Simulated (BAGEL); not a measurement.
# SOF2 (thionyl fluoride): a first try and a second

Wanted: a single-point energy of SOF2 (thionyl fluoride), HF/aug-cc-pVDZ (density fitting with cc-pvdz-jkfit).

The results are computed with BAGEL 1.2.2.

2 further runs of the same task are left out: 1 that didn't finish, 1 set aside as unsound or not needed.

### 1 The system as given

SOF2: 4 atoms, total charge 0, spin state singlet. SMILES: `O=S(F)F`. The coordinates come from a PBE0-D4/def2-TZVP relaxation.

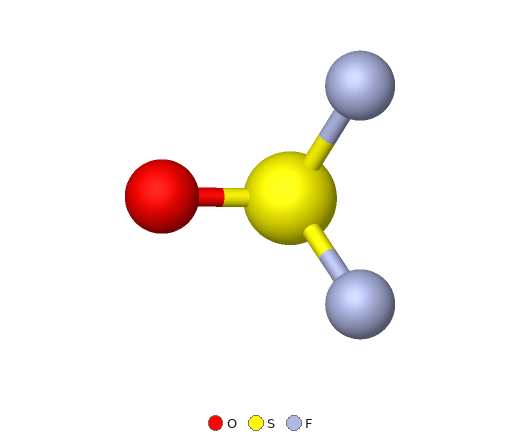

The structure, seen from a chosen angle (oxygen red, sulfur yellow, fluorine light blue).

### 2 Try one

calc.json reads:

```json
{ "bagel": [

{
  "title": "molecule",
  "basis": "aug-cc-pvdz.json",
  "df_basis": "cc-pvdz-jkfit",
  "angstrom": true,
  "geometry": [
    { "atom": "O", "xyz": [       0.932400,       0.066600,      -1.017800 ] },
    { "atom": "S", "xyz": [      -0.151300,      -0.426200,      -0.245700 ] },
    { "atom": "F", "xyz": [      -1.124400,       0.804200,       0.000400 ] },
    { "atom": "F", "xyz": [      -1.074400,       0.804200,       0.000400 ] }
  ]
},

{ "title": "hf", "maxiter": 56 },

{ "title": "print", "file": "orbitals.molden", "orbitals": true }

]}
```

The basis set aug-cc-pVDZ is read from a file made from the Basis Set Exchange's data (not shown).

Run with:

```sh
BAGEL_NUM_THREADS=1 BAGEL calc.json > calc.out
```

Standard output:

```text
* using 1 threads per process

  ===============================================================
  ===============================================================

  *** Geometry ***

  { "atom" : "O", "xyz" : [      1.761981,      0.125856,     -1.923363 ] },
  { "atom" : "S", "xyz" : [     -0.285916,     -0.805401,     -0.464306 ] },
  { "atom" : "F", "xyz" : [     -2.124808,      1.519718,      0.000756 ] },
  { "atom" : "F", "xyz" : [     -2.030322,      1.519718,      0.000756 ] },

  Number of auxiliary basis functions:      322

  Since a DF basis is specified, we compute 2- and 3-index integrals:
    o Being stored without compression. Storage requirement is 0.024 GB

  Number of basis functions:       96
  Number of electrons      :       42

    * METHOD: MOLECULE                             0.19

  *** RHF ***

  === Nuclear Repulsion ===
  1033.8045991754

      * DIIS with orbital gradients will be used.

  === RHF iteration (aug-cc-pvdz.json) ===
      0        -13.05746207          0.04030106           0.07
      1         -3.44433176          0.20418421           0.06
      2        -13.79202755          0.03648428           0.06
      3        -14.15861762          0.00827341           0.06
      4        -14.19012884          0.00192498           0.07
      5        -14.19239923          0.00099742           0.07
      6        -14.19319129          0.00048187           0.07
      7        -14.19336300          0.00018229           0.07
      8        -14.19339249          0.00007994           0.07
      9        -14.19339913          0.00004755           0.07
     10        -14.19340116          0.00002631           0.07
     11        -14.19340208          0.00001987           0.07
     12        -14.19340286          0.00001359           0.07
     13        -14.19340324          0.00000858           0.07
     14        -14.19340335          0.00000526           0.07
     15        -14.19340341          0.00000236           0.07
     16        -14.19340341          0.00000110           0.07
     17        -14.19340341          0.00000051           0.07
     18        -14.19340341          0.00000030           0.07
     19        -14.19340341          0.00000018           0.07
     20        -14.19340341          0.00000009           0.07
     21        -14.19340341          0.00000005           0.07
     22        -14.19340341          0.00000003           0.07
     23        -14.19340341          0.00000002           0.06
     24        -14.19340341          0.00000001           0.07
     25        -14.19340341          0.00000001           0.07
    * SCF iteration converged.

    * Permanent dipole moment:
           (    1.402513,    -0.161914,    -0.477605) a.u.

    * METHOD: HF                                   1.94

    * METHOD: PRINT                                0.03

  ===============================================================
```

Wall time 2.5 s (1 thread of Intel Xeon Platinum 8488C (Sapphire Rapids), shared host); peak memory 0.23 GiB.

### 3 Reading the log

It ran to the end. The result can't be trusted all the same.

What is wrong: two atoms lie on top of or far too near each other. As the program read them, the closest atoms are 0.05 Å apart, against 1.42 Å in the sound input.

### 4 Try two

input.json reads:

```json
{ "bagel": [

{
  "title": "molecule",
  "basis": "aug-cc-pvdz.json",
  "df_basis": "cc-pvdz-jkfit",
  "angstrom": true,
  "geometry": [
    { "atom": "O", "xyz": [    0.932400,    0.066600,   -1.017800 ] },
    { "atom": "S", "xyz": [   -0.151300,   -0.426200,   -0.245700 ] },
    { "atom": "F", "xyz": [   -1.124400,    0.804200,    0.000400 ] },
    { "atom": "F", "xyz": [    0.343300,   -0.444600,    1.263100 ] }
  ]
},
{
  "title": "hf"
},
{
  "title": "print",
  "file": "orbitals.molden",
  "orbitals": true
}

]}
```

The basis set aug-cc-pVDZ is read from a file made from the Basis Set Exchange's data (not shown).

Run with:

```sh
BAGEL_NUM_THREADS=1 BAGEL input.json > input.out
```

Standard output:

```text
* using 1 threads per process

  ===============================================================
  ===============================================================

  *** Geometry ***

  { "atom" : "O", "xyz" : [      1.761981,      0.125856,     -1.923363 ] },
  { "atom" : "S", "xyz" : [     -0.285916,     -0.805401,     -0.464306 ] },
  { "atom" : "F", "xyz" : [     -2.124808,      1.519718,      0.000756 ] },
  { "atom" : "F", "xyz" : [      0.648743,     -0.840172,      2.386913 ] },

  Number of auxiliary basis functions:      322

  Since a DF basis is specified, we compute 2- and 3-index integrals:
    o Being stored without compression. Storage requirement is 0.024 GB

  Number of basis functions:       96
  Number of electrons      :       42

    * METHOD: MOLECULE                             0.15

  *** RHF ***

  === Nuclear Repulsion ===
   193.9295171332

      * DIIS with orbital gradients will be used.

  === RHF iteration (aug-cc-pvdz.json) ===
      0       -670.88557537          0.02115922           0.07
      1       -671.05763330          0.01782675           0.06
      2       -671.23420849          0.00163671           0.05
      3       -671.23659109          0.00074744           0.05
      4       -671.23714531          0.00021748           0.05
      5       -671.23722404          0.00007673           0.05
      6       -671.23723594          0.00002297           0.06
      7       -671.23723672          0.00000453           0.06
      8       -671.23723675          0.00000190           0.06
      9       -671.23723676          0.00000091           0.06
     10       -671.23723676          0.00000036           0.06
     11       -671.23723676          0.00000019           0.06
     12       -671.23723676          0.00000007           0.06
     13       -671.23723676          0.00000002           0.06
     14       -671.23723676          0.00000001           0.06
    * SCF iteration converged.

    * Permanent dipole moment:
           (    0.547890,     0.623796,    -0.019686) a.u.

    * METHOD: HF                                   1.05

    * METHOD: PRINT                                0.02

  ===============================================================
```

It took 1.5 s on 1 thread of Intel Xeon Platinum 8488C (Sapphire Rapids), shared host; peak memory 0.23 GiB.

### 5 Results

At HF/aug-cc-pVDZ (density fitting with cc-pvdz-jkfit):

| quantity | value |
| --- | --- |
| total energy | -671.23724 Eh |
| dipole moment | 2.11 D |
| HOMO energy | -13.56 eV |
| LUMO energy | 1.81 eV |
| HOMO–LUMO gap | 15.37 eV |

In words: The first attempt's energy was +17879.074 eV off this one.
